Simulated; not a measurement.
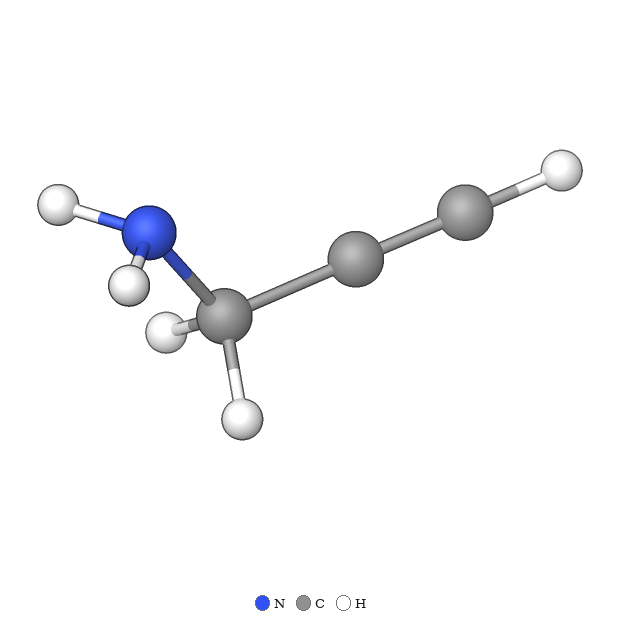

The picture shows a molecular structure as a ball-and-stick model. Every bond is drawn as one stick, whatever its order.

The geometry was computed by an optimisation with PBE-D4/def2-SVP. No frequency run is at hand to confirm it as a minimum.

Describe the molecule.

The molecule is C₃H₅N. The point group is Cs. Coordination: 1 N trigonal pyramidal; 2 C linear; 1 C tetrahedral.

The calculation behind this (9 atoms in its input) took 7.5 s of wall time on 2 threads of Intel Xeon 6975P-C. The host was shared with other jobs. The program was a development build.
